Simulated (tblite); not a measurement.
Run report: BSi₄H₁₁, geometry relaxation (part 1 of 2)

- system: BSi₄H₁₁, SMILES B[Si]([SiH3])([SiH3])[SiH3]
- method: GFN2-xTB geometry optimisation, gas phase (tblite 0.8.0)

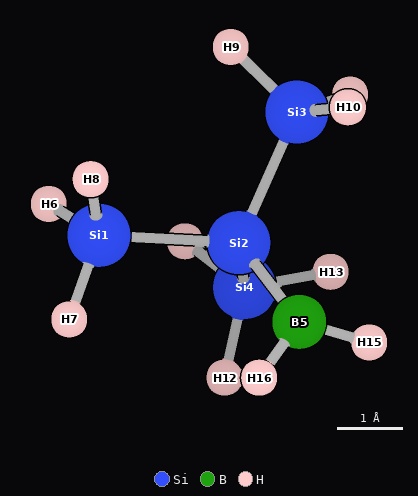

*The starting structure (ball-and-stick view, seen at a tilt; atoms are numbered from 1 in the order of the input).*

Bond lengths as drawn: B–H 1.16 to 1.18 Å, B–Si 1.91 Å, H–Si 1.41 to 1.44 Å and Si–Si 2.21 to 2.25 Å.

### Results in brief

| quantity | value |
| --- | --- |
| outcome | converged |
| total energy | −372.4099 eV |
| hardware | 1 CPU thread, shared host |
| wall time | 2.8 s |
| peak memory | 0.18 GiB |

### Input file
```
{"job": {"kind": "relax", "xc": "GFN2-xTB", "basis": "xTB"}, "charge": 0, "multiplicity": 1}
Si    -1.380111    -0.211087     2.555321
Si    -0.999614    -0.213101     0.340504
Si    -1.176181     1.857113    -0.413124
Si    -2.528078    -1.503543    -0.630430
B      0.756792    -0.885114    -0.008286
H     -2.768036    -0.191811     2.796541
H     -0.815472    -1.380202     3.136152
H     -0.784503     0.927419     3.133329
H     -1.873958     2.680666     0.526423
H      0.110895     2.393453    -0.630678
H     -1.910268     1.869573    -1.645726
H     -2.235647    -2.872754    -0.365593
H     -2.498643    -1.248055    -2.045009
H     -3.819912    -1.205556    -0.143694
H      0.998616    -1.144556    -1.132427
H      1.204841    -1.632262     0.760211
```

The first line tells a small driver script what to run in tblite; the rest is the geometry in Å.

Command:
```bash
OMP_NUM_THREADS=1 python <driver script> task.json out
```

### The program's output
```
step      E/eV     max force
  0    -371.59667    1.589
  1    -371.78468    1.308
  2    -372.04799    0.791
  3    -372.13333    0.597
  4    -372.18693    0.414
  5    -372.22442    0.340
  6    -372.26230    0.358
  7    -372.29191    0.484
  8    -372.32232    0.518
  9    -372.34971    0.453
 10    -372.36539    0.315
 11    -372.37425    0.291
 12    -372.38098    0.235
 13    -372.38611    0.186
 14    -372.38920    0.143
 15    -372.39045    0.071
 16    -372.39097    0.047
 17    -372.39129    0.052
 18    -372.39168    0.055
 19    -372.39221    0.078
 20    -372.39285    0.085
 21    -372.39344    0.053
 22    -372.39384    0.044
 23    -372.39409    0.038
 24    -372.39429    0.034
 25    -372.39447    0.040
 26    -372.39464    0.053
 27    -372.39483    0.060
 28    -372.39509    0.061
 29    -372.39538    0.058
 30    -372.39561    0.030
 31    -372.39575    0.029
 32    -372.39589    0.041
 33    -372.39615    0.072
 34    -372.39662    0.099
 35    -372.39730    0.096
 36    -372.39783    0.049
 37    -372.39803    0.022
 38    -372.39811    0.021
 39    -372.39816    0.025
 40    -372.39823    0.020
 41    -372.39828    0.019
 42    -372.39831    0.019
 43    -372.39833    0.012
 44    -372.39835    0.009
 45    -372.39837    0.012
 46    -372.39838    0.019
 47    -372.39840    0.024
 48    -372.39843    0.024
 49    -372.39848    0.021
 50    -372.39855    0.021
 51    -372.39861    0.018
 52    -372.39866    0.019
 53    -372.39872    0.021
 54    -372.39880    0.027
 55    -372.39891    0.027
 56    -372.39900    0.022
 57    -372.39906    0.017
 58    -372.39910    0.016
 59    -372.39915    0.019
 60    -372.39926    0.030
 61    -372.39945    0.039
 62    -372.39969    0.043
 63    -372.39993    0.033
 64    -372.40014    0.022
 65    -372.40032    0.028
 66    -372.40044    0.034
 67    -372.40074    0.044
 68    -372.40090    0.032
 69    -372.40106    0.018
 70    -372.40110    0.015
 71    -372.40117    0.016
 72    -372.40119    0.019
 73    -372.40125    0.020
 74    -372.40129    0.015
 75    -372.40135    0.019
 76    -372.40139    0.018
 77    -372.40144    0.021
 78    -372.40150    0.025
 79    -372.40161    0.030
 80    -372.40177    0.043
 81    -372.40197    0.059
 82    -372.40221    0.070
 83    -372.40249    0.066
 84    -372.40278    0.060
 85    -372.40293    0.030
 86    -372.40257    0.120
 87    -372.40312    0.020
 88    -372.40317    0.019
 89    -372.40331    0.027
 90    -372.40338    0.027
 91    -372.40359    0.037
 92    -372.40371    0.042
 93    -372.40395    0.037
 94    -372.40407    0.025
 95    -372.40413    0.010
 96    -372.40415    0.011
 97    -372.40417    0.012
 98    -372.40420    0.016
 99    -372.40426    0.018
100    -372.40431    0.014
101    -372.40433    0.011
102    -372.40435    0.008
103    -372.40436    0.009
104    -372.40438    0.009
105    -372.40439    0.010
106    -372.40441    0.013
107    -372.40445    0.014
108    -372.40450    0.018
109    -372.40455    0.015
110    -372.40457    0.010
111    -372.40459    0.010
112    -372.40461    0.013
113    -372.40466    0.023
114    -372.40473    0.031
115    -372.40485    0.038
116    -372.40498    0.040
117    -372.40510    0.036
118    -372.40520    0.030
119    -372.40530    0.028
120    -372.40541    0.031
121    -372.40546    0.045
122    -372.40559    0.037
123    -372.40570    0.029
124    -372.40589    0.030
125    -372.40603    0.030
126    -372.40616    0.028
127    -372.40623    0.023
128    -372.40630    0.020
129    -372.40636    0.017
130    -372.40645    0.023
131    -372.40648    0.024
132    -372.40654    0.023
133    -372.40661    0.018
134    -372.40669    0.031
135    -372.40678    0.024
136    -372.40684    0.033
137    -372.40691    0.015
138    -372.40696    0.012
139    -372.40701    0.013
140    -372.40705    0.014
141    -372.40708    0.012
142    -372.40711    0.012
143    -372.40714    0.015
144    -372.40717    0.015
145    -372.40721    0.015
146    -372.40725    0.014
147    -372.40728    0.013
148    -372.40735    0.019
149    -372.40743    0.019
150    -372.40750    0.017
151    -372.40757    0.017
152    -372.40765    0.018
153    -372.40773    0.023
154    -372.40763    0.040
155    -372.40784    0.023
156    -372.40789    0.020
157    -372.40807    0.027
158    -372.40811    0.020
159    -372.40818    0.016
160    -372.40823    0.017
161    -372.40830    0.017
162    -372.40836    0.019
163    -372.40841    0.018
164    -372.40845    0.012
165    -372.40847    0.013
166    -372.40850    0.016
167    -372.40854    0.019
168    -372.40858    0.023
169    -372.40864    0.018
170    -372.40867    0.013
171    -372.40870    0.009
172    -372.40872    0.014
173    -372.40874    0.020
174    -372.40878    0.020
175    -372.40882    0.017
176    -372.40887    0.017
177    -372.40892    0.024
178    -372.40898    0.031
179    -372.40906    0.027
180    -372.40911    0.018
181    -372.40915    0.016
182    -372.40917    0.016
183    -372.40921    0.016
184    -372.40930    0.019
185    -372.40937    0.022
186    -372.40943    0.022
187    -372.40946    0.015
188    -372.40949    0.015
189    -372.40953    0.018
190    -372.40958    0.019
191    -372.40962    0.012
192    -372.40964    0.010
193    -372.40966    0.012
194    -372.40968    0.014
195    -372.40969    0.016
196    -372.40971    0.013
197    -372.40973    0.015
198    -372.40975    0.017
199    -372.40977    0.013
200    -372.40978    0.008
201    -372.40978    0.008
202    -372.40995    0.003
```

### Trajectory as extended XYZ (Å, eV, eV/Å), 27 frames, from step=0 to step=202
```
16
Properties=species:S:1:pos:R:3:forces:R:3 step=0 energy=-371.59667
Si   -1.3801   -0.2111    2.5553    0.1370  -0.2800  -0.0370
Si   -0.9996   -0.2131    0.3405    1.1650  -0.1850   0.6520
Si   -1.1762    1.8571   -0.4131   -0.6820   0.8900  -0.4400
Si   -2.5281   -1.5035   -0.6304   -0.1130  -0.5010  -0.7940
B     0.7568   -0.8851   -0.0083   -0.3290  -1.3720  -0.7320
H    -2.7680   -0.1918    2.7965   -1.1840   0.0170   0.4140
H    -0.8155   -1.3802    3.1362    0.2710  -0.6600   0.5150
H    -0.7845    0.9274    3.1333    0.4570   0.9380   0.6740
H    -1.8740    2.6807    0.5264   -0.2840   0.4960   0.3550
H     0.1109    2.3935   -0.6307    0.9770   0.6280  -0.2380
H    -1.9103    1.8696   -1.6457   -0.2560   0.1830  -0.5380
H    -2.2356   -2.8728   -0.3656    0.0400  -0.8080   0.0320
H    -2.4986   -1.2481   -2.0450   -0.1120  -0.0680  -0.5440
H    -3.8199   -1.2056   -0.1437   -1.0700   0.1690   0.3330
H     0.9986   -1.1446   -1.1324    0.4270   0.3900   0.0610
H     1.2048   -1.6323    0.7602    0.5550   0.1630   0.2870
16
Properties=species:S:1:pos:R:3:forces:R:3 step=8 energy=-372.32232
Si   -1.3914   -0.2092    2.6537    0.1100  -0.0800  -0.4020
Si   -0.9649   -0.2143    0.3600    0.4680  -0.1800   0.1310
Si   -1.1804    1.9513   -0.4591   -0.1040  -0.1380   0.0220
Si   -2.5576   -1.5400   -0.6670    0.0580  -0.0580  -0.1390
B     0.7203   -1.1192   -0.0783    0.1230   0.2600   0.0210
H    -2.8218   -0.1926    2.9000   -0.1990   0.0110   0.1810
H    -0.8280   -1.4072    3.2583    0.0030  -0.0670   0.2040
H    -0.7856    0.9605    3.2620    0.0490   0.1460   0.2420
H    -1.8946    2.7802    0.5130    0.0150   0.0770  -0.0660
H     0.1342    2.5314   -0.6829    0.0930   0.1930  -0.0800
H    -1.9313    1.9639   -1.7143    0.0260   0.1200  -0.0200
H    -2.2948   -2.9520   -0.4195   -0.0660  -0.1440  -0.0520
H    -2.5581   -1.3160   -2.1089   -0.0700  -0.0780  -0.0890
H    -3.8831   -1.2388   -0.1671   -0.2880   0.0000   0.0460
H     1.1507   -1.1194   -1.1792   -0.0880  -0.0690   0.2400
H     1.3671   -1.6384    0.7628   -0.1280   0.0080  -0.2380
16
Properties=species:S:1:pos:R:3:forces:R:3 step=16 energy=-372.39097
Si   -1.3856   -0.2111    2.6615    0.0160  -0.0120  -0.0290
Si   -0.9233   -0.2357    0.3628   -0.0130  -0.0140   0.0100
Si   -1.1678    1.9490   -0.4672    0.0060   0.0050  -0.0060
Si   -2.5708   -1.5580   -0.6838    0.0290  -0.0020  -0.0010
B     0.7695   -1.0987   -0.0818   -0.0300   0.0070   0.0030
H    -2.8179   -0.1897    2.9642   -0.0220   0.0080  -0.0070
H    -0.8512   -1.3932    3.3398    0.0080  -0.0170   0.0380
H    -0.8045    0.9490    3.3404    0.0120   0.0160   0.0220
H    -1.8843    2.8129    0.4741    0.0000  -0.0190   0.0240
H     0.1148    2.6104   -0.7168    0.0260   0.0110  -0.0140
H    -1.9172    2.0233   -1.7229    0.0110  -0.0260  -0.0220
H    -2.3453   -2.9886   -0.4614   -0.0230  -0.0080  -0.0100
H    -2.6004   -1.3652   -2.1353   -0.0130  -0.0080   0.0060
H    -3.9165   -1.2632   -0.1871    0.0210   0.0030  -0.0060
H     1.1810   -1.1323   -1.1790   -0.0160   0.0440   0.0070
H     1.4003   -1.6686    0.7261   -0.0120   0.0120  -0.0140
16
Properties=species:S:1:pos:R:3:forces:R:3 step=24 energy=-372.39429
Si   -1.3815   -0.2158    2.6711    0.0040   0.0010  -0.0340
Si   -0.9286   -0.2336    0.3687   -0.0200  -0.0170   0.0210
Si   -1.1580    1.9500   -0.4726   -0.0030  -0.0220   0.0060
Si   -2.5638   -1.5657   -0.6872   -0.0060   0.0040   0.0000
B     0.7609   -1.0881   -0.0824    0.0010   0.0060  -0.0050
H    -2.8165   -0.1844    2.9586   -0.0280  -0.0020   0.0060
H    -0.8532   -1.3918    3.3668   -0.0020  -0.0100   0.0080
H    -0.8032    0.9448    3.3521    0.0150   0.0210   0.0120
H    -1.8789    2.7967    0.4818    0.0050   0.0020  -0.0150
H     0.1217    2.6182   -0.7275    0.0000  -0.0050   0.0050
H    -1.9028    2.0081   -1.7328    0.0070  -0.0040   0.0050
H    -2.3638   -3.0014   -0.4717    0.0060   0.0040  -0.0020
H    -2.6099   -1.3738   -2.1383    0.0160  -0.0010   0.0000
H    -3.9052   -1.2596   -0.1897   -0.0150   0.0100   0.0150
H     1.1699   -1.0973   -1.1796    0.0100   0.0250  -0.0200
H     1.3935   -1.6661    0.7161    0.0100  -0.0100  -0.0020
16
Properties=species:S:1:pos:R:3:forces:R:3 step=32 energy=-372.39589
Si   -1.3845   -0.2138    2.6803    0.0060  -0.0120  -0.0390
Si   -0.9356   -0.2480    0.3765    0.0050   0.0320   0.0220
Si   -1.1518    1.9350   -0.4716   -0.0090   0.0060  -0.0010
Si   -2.5718   -1.5679   -0.6865    0.0110   0.0010   0.0060
B     0.7596   -1.0809   -0.0891    0.0020   0.0080   0.0030
H    -2.8224   -0.1820    2.9584   -0.0060   0.0120   0.0140
H    -0.8622   -1.3896    3.3814   -0.0030  -0.0090   0.0070
H    -0.7977    0.9460    3.3580   -0.0090   0.0030  -0.0030
H    -1.8740    2.7908    0.4731   -0.0070   0.0000  -0.0030
H     0.1238    2.6112   -0.7267    0.0110  -0.0220   0.0090
H    -1.8901    1.9933   -1.7354   -0.0010  -0.0100  -0.0010
H    -2.3696   -3.0037   -0.4775   -0.0100  -0.0090   0.0130
H    -2.6019   -1.3777   -2.1381   -0.0100   0.0130   0.0020
H    -3.9083   -1.2507   -0.1821   -0.0120  -0.0060  -0.0110
H     1.1710   -1.0523   -1.1854    0.0140   0.0100  -0.0080
H     1.3963   -1.6696    0.6981    0.0180  -0.0160  -0.0100
16
Properties=species:S:1:pos:R:3:forces:R:3 step=40 energy=-372.39823
Si   -1.3918   -0.2180    2.6870   -0.0010  -0.0050   0.0200
Si   -0.9344   -0.2567    0.3879    0.0050  -0.0090   0.0080
Si   -1.1497    1.9196   -0.4705   -0.0140   0.0040  -0.0020
Si   -2.5768   -1.5691   -0.6767    0.0070  -0.0080  -0.0130
B     0.7686   -1.0640   -0.1001    0.0010   0.0000  -0.0070
H    -2.8294   -0.1668    2.9700    0.0100   0.0000  -0.0070
H    -0.8822   -1.3915    3.4034   -0.0060   0.0080  -0.0100
H    -0.8014    0.9456    3.3570   -0.0010  -0.0080  -0.0060
H    -1.8778    2.7888    0.4569   -0.0020   0.0020  -0.0080
H     0.1382    2.5752   -0.7145    0.0030   0.0040  -0.0010
H    -1.8747    1.9611   -1.7429    0.0060   0.0060   0.0030
H    -2.3888   -3.0079   -0.4715   -0.0050   0.0050   0.0090
H    -2.5983   -1.3695   -2.1279   -0.0040   0.0010   0.0110
H    -3.9176   -1.2469   -0.1856    0.0020  -0.0020  -0.0010
H     1.1836   -0.9718   -1.1924    0.0060   0.0020   0.0030
H     1.4132   -1.6880    0.6534   -0.0080  -0.0010   0.0010
16
Properties=species:S:1:pos:R:3:forces:R:3 step=48 energy=-372.39843
Si   -1.3912   -0.2195    2.6885    0.0000  -0.0040   0.0080
Si   -0.9338   -0.2582    0.3905    0.0050   0.0100  -0.0220
Si   -1.1510    1.9189   -0.4699   -0.0090   0.0050  -0.0040
Si   -2.5757   -1.5705   -0.6755    0.0000  -0.0030  -0.0040
B     0.7696   -1.0620   -0.1022    0.0020  -0.0050  -0.0020
H    -2.8291   -0.1655    2.9668    0.0020   0.0010  -0.0010
H    -0.8852   -1.3944    3.4039   -0.0030   0.0020  -0.0020
H    -0.7991    0.9437    3.3566    0.0020  -0.0050   0.0020
H    -1.8820    2.7919    0.4521    0.0020  -0.0040  -0.0070
H     0.1381    2.5735   -0.7128   -0.0010   0.0020   0.0040
H    -1.8710    1.9623   -1.7453    0.0050  -0.0010   0.0050
H    -2.3922   -3.0092   -0.4649    0.0000   0.0060  -0.0020
H    -2.5998   -1.3685   -2.1264    0.0020  -0.0080   0.0120
H    -3.9162   -1.2469   -0.1854   -0.0040   0.0030   0.0040
H     1.1894   -0.9634   -1.1924   -0.0020   0.0050   0.0090
H     1.4099   -1.6920    0.6499   -0.0020  -0.0030  -0.0010
16
Properties=species:S:1:pos:R:3:forces:R:3 step=56 energy=-372.39900
Si   -1.3855   -0.2277    2.6839   -0.0060   0.0090   0.0080
Si   -0.9311   -0.2527    0.3844   -0.0070   0.0060   0.0000
Si   -1.1571    1.9247   -0.4754    0.0130  -0.0170   0.0030
Si   -2.5779   -1.5743   -0.6633    0.0070   0.0100   0.0070
B     0.7720   -1.0569   -0.1071   -0.0080   0.0100   0.0130
H    -2.8248   -0.1591    2.9500   -0.0030   0.0060   0.0070
H    -0.9009   -1.4080    3.4046    0.0040  -0.0090  -0.0140
H    -0.7829    0.9239    3.3623   -0.0010   0.0030   0.0000
H    -1.9036    2.8014    0.4292   -0.0060  -0.0050   0.0070
H     0.1372    2.5768   -0.6958    0.0010   0.0110   0.0010
H    -1.8537    1.9658   -1.7628   -0.0030  -0.0030  -0.0070
H    -2.4013   -3.0115   -0.4416    0.0040  -0.0030   0.0050
H    -2.5995   -1.3855   -2.1148   -0.0060  -0.0040  -0.0100
H    -3.9152   -1.2384   -0.1719    0.0000   0.0000  -0.0020
H     1.2149   -0.9176   -1.1825    0.0110  -0.0030  -0.0110
H     1.3901   -1.7205    0.6343    0.0010  -0.0100  -0.0050
16
Properties=species:S:1:pos:R:3:forces:R:3 step=64 energy=-372.40014
Si   -1.3826   -0.2323    2.6787    0.0040   0.0100  -0.0200
Si   -0.9243   -0.2347    0.3784   -0.0040  -0.0120  -0.0160
Si   -1.1598    1.9356   -0.4885    0.0060   0.0010   0.0120
Si   -2.5755   -1.5732   -0.6436   -0.0010  -0.0040  -0.0010
B     0.7748   -1.0492   -0.1110    0.0090  -0.0180  -0.0020
H    -2.8223   -0.1371    2.9377    0.0140   0.0020   0.0170
H    -0.9204   -1.4427    3.3643   -0.0090   0.0140  -0.0020
H    -0.7546    0.8948    3.3757   -0.0070  -0.0120   0.0050
H    -1.9459    2.7973    0.3966   -0.0120   0.0020   0.0100
H     0.1300    2.6112   -0.6637   -0.0120   0.0020  -0.0120
H    -1.8243    1.9708   -1.7939    0.0150  -0.0030   0.0010
H    -2.4038   -3.0056   -0.3918    0.0090  -0.0100   0.0180
H    -2.6108   -1.4305   -2.1001    0.0020   0.0170  -0.0120
H    -3.9100   -1.2239   -0.1527    0.0060   0.0040  -0.0040
H     1.2661   -0.8589   -1.1582   -0.0130   0.0070   0.0080
H     1.3442   -1.7814    0.6055   -0.0080   0.0000  -0.0020
16
Properties=species:S:1:pos:R:3:forces:R:3 step=72 energy=-372.40119
Si   -1.3778   -0.2349    2.6651   -0.0010   0.0020   0.0030
Si   -0.9189   -0.2236    0.3649   -0.0080   0.0060   0.0080
Si   -1.1635    1.9455   -0.4957   -0.0020   0.0100  -0.0040
Si   -2.5747   -1.5779   -0.6261   -0.0040  -0.0010  -0.0010
B     0.7778   -1.0443   -0.1166    0.0030  -0.0140  -0.0130
H    -2.8127   -0.1101    2.9333   -0.0020   0.0050   0.0030
H    -0.9488   -1.4709    3.3240    0.0020  -0.0020   0.0090
H    -0.7259    0.8579    3.3924    0.0090   0.0030  -0.0030
H    -1.9964    2.7916    0.3622   -0.0040  -0.0030   0.0020
H     0.1172    2.6463   -0.6339   -0.0070   0.0020   0.0030
H    -1.7802    1.9707   -1.8248    0.0020  -0.0030   0.0010
H    -2.4042   -3.0020   -0.3294    0.0020  -0.0020  -0.0010
H    -2.6194   -1.4689   -2.0856    0.0080   0.0040  -0.0030
H    -3.9026   -1.2056   -0.1348   -0.0010  -0.0020  -0.0070
H     1.3183   -0.7848   -1.1235    0.0020  -0.0010   0.0020
H     1.2926   -1.8489    0.5618    0.0000  -0.0040   0.0020
16
Properties=species:S:1:pos:R:3:forces:R:3 step=80 energy=-372.40177
Si   -1.3751   -0.2321    2.6667    0.0020   0.0110  -0.0050
Si   -0.9193   -0.2210    0.3651    0.0070  -0.0090   0.0120
Si   -1.1689    1.9482   -0.4929    0.0100   0.0250  -0.0150
Si   -2.5714   -1.5760   -0.6274   -0.0310  -0.0110  -0.0080
B     0.7701   -1.0568   -0.1211    0.0360   0.0180   0.0150
H    -2.8074   -0.0945    2.9448    0.0070   0.0040  -0.0030
H    -0.9508   -1.4679    3.3280    0.0010  -0.0120   0.0080
H    -0.7078    0.8569    3.3855    0.0060   0.0080   0.0020
H    -2.0136    2.7843    0.3646    0.0010  -0.0100  -0.0130
H     0.1059    2.6630   -0.6247   -0.0200  -0.0120   0.0100
H    -1.7751    1.9685   -1.8279    0.0000   0.0010   0.0190
H    -2.3974   -2.9994   -0.3272   -0.0030   0.0050  -0.0060
H    -2.6032   -1.4665   -2.0875    0.0050  -0.0020   0.0020
H    -3.9071   -1.2096   -0.1496    0.0210  -0.0050  -0.0090
H     1.3235   -0.7900   -1.1199   -0.0200  -0.0120   0.0080
H     1.2784   -1.8669    0.5572   -0.0210   0.0000  -0.0170
```

Hardware used: one thread of Arm Neoverse V2. The machine was shared with other jobs.
